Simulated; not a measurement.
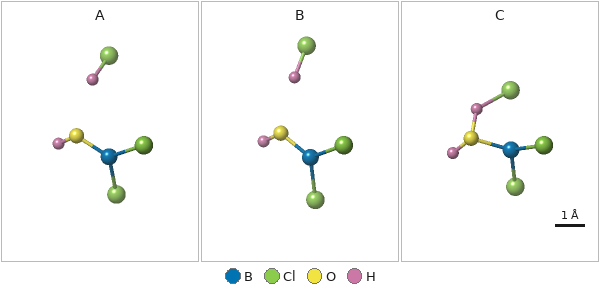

3 geometries from a converged minimum-energy path of BH$_{2}$OCl$_{3}$, shuffled. A ball-and-stick model, seen face on.

All numbers below come from RKS B3LYP-D4/def2-mTZVP. Set-up: 7 movable images; climbing image; force threshold 0.03 eV/Å; iteration limit 60; starting path through a guess of the saddle point.

Q: One of them is the converged climbing image. Which?

A: C. In order along the path, whose images run from 0 to 8: C (image 2, +0.80 eV), A (image 5, −0.35 eV), B (image 6, −0.37 eV). Breaking: B–Cl (1.84 → 4.29 Å), H–O (0.98 → 1.99 Å). Forming: Cl–H (2.51 → 1.30 Å).

Cost: of two timed runs behind this, the shorter needed 23 s of wall time and the longer 1.9 min, on 4 threads of AMD EPYC 9R45 (Zen 5). The hosts were shared, and the program was a development build.
